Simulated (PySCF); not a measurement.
# C₄H₁₂BFSi₂ (SMILES CC1(B[SiH2]F)C[SiH2]C1): what the fields show

The calculation's input:

```
{"job": {"kind": "nmr", "xc": "PBE0", "basis": "pcSseg-1"}, "charge": 0, "multiplicity": 1}
C     -0.014389    -1.207125     1.092167
C     -0.203724    -0.415567    -0.192377
B      1.032322     0.074548    -0.994885
Si     2.738370     0.432178    -0.114389
F      3.711159     1.281660    -1.107711
C     -1.467474    -0.905895    -0.951239
Si    -2.411371     0.684902    -0.510546
C     -0.646011     1.067540     0.119264
H      0.782095    -0.785289     1.702413
H     -0.933489    -1.214163     1.678743
H      0.249374    -2.238380     0.861939
H      0.880509     0.287252    -2.141944
H      3.589402    -0.719426     0.212369
H      2.740092     1.301015     1.071854
H     -1.857831    -1.844095    -0.562299
H     -1.284151    -1.052228    -2.013778
H     -3.400886     0.575926     0.562848
H     -2.896012     1.532559    -1.599348
H     -0.483282     1.341878     1.158401
H     -0.129852     1.813387    -0.491486
```

Launched as:

```sh
OMP_NUM_THREADS=1 python probes_run.py task.json out
```

Geometry: GFN2-xTB.

Computed with PBE0/pcSseg-1, SCF density, gas phase, non-relativistic (PySCF 2.14.0).

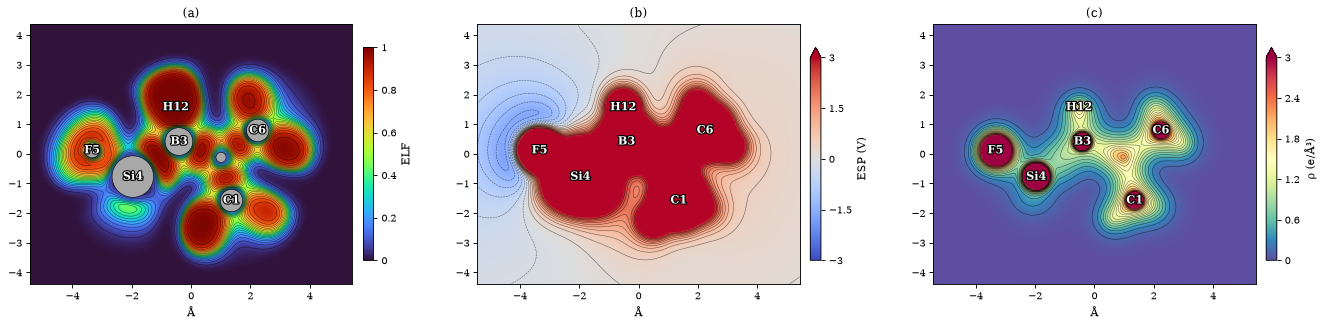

Figure 1. (a) electron localisation function; (b) molecular electrostatic potential; (c) electron density on the plane of atoms B3, Si4 and F5. Grey discs cover the atomic cores in the ELF map.

**What do the fields say about this system?**

- Atoms in the plane: C, B, Si, F and H.
- Si–F (1.63 Å): the density is about 1 e/Å³ at the midpoint; the ELF peaks at about 0.85 in the valence shell of F, 0.6 Å from its nucleus, and is about 0.50 at the midpoint.
- Si–B (1.95 Å): the density is about 0.87 e/Å³ at the midpoint; the ELF peaks at about 1 between the atoms (a covalent bond).
- The ELF also peaks beside F5, away from the bonds: lone-pair regions.
- In this plane, outside the dense part of the molecule, the potential is most negative (−1.7 V) near F5.

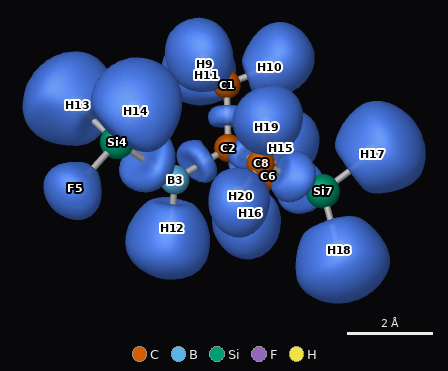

Figure 2. Isosurface of the ELF at 0.8 (blue), seen at a tilt. Core shells and regions of very low density are left out.

**What do the ELF domains correspond to?**

At this value the surface marks out one region between bonded B–C atoms (shared pairs), one region between bonded B–Si atoms (shared pairs), three regions between bonded C–C atoms (shared pairs), two regions between bonded C–Si atoms (shared pairs), twelve regions around hydrogen nuclei and one region wrapped around F (its lone pairs, merged into a ring or cap). Profiles from the grid: C–C (1.52 Å): the ELF peaks at about 0.95 between the atoms; a shared electron pair. C–B (1.55 Å): the ELF peaks at about 0.95 between the atoms: a covalent bond.

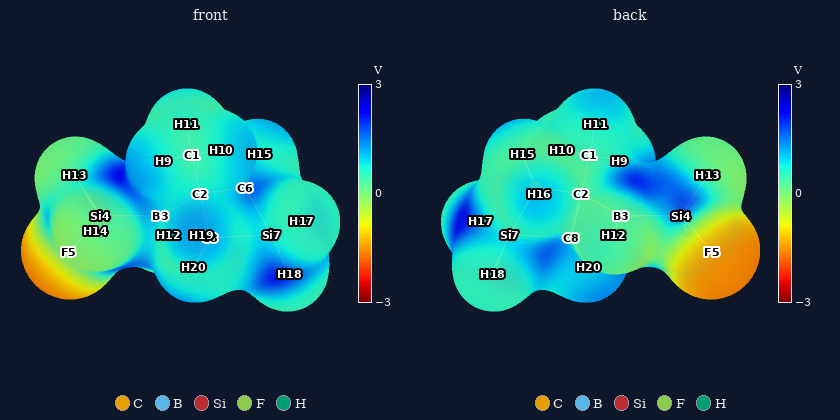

Figure 3. The electrostatic potential painted on the density surface at 0.004 e/bohr³, seen from the front and from behind; the colour scale runs from red (negative) to blue (positive).

**Where is the surface potential most negative and most positive?**

The most negative region (about −1.6 V) lies over F5, the most positive (about +2.3 V) over Si4 and Si7.

Timing: the PBE0/pcSseg-1 NMR shielding run behind this (20 atoms in its input) needed 2.5 min of wall time on one thread of Intel Xeon at 2.5 GHz, with a peak memory of 1 GiB. The host was shared with other jobs.
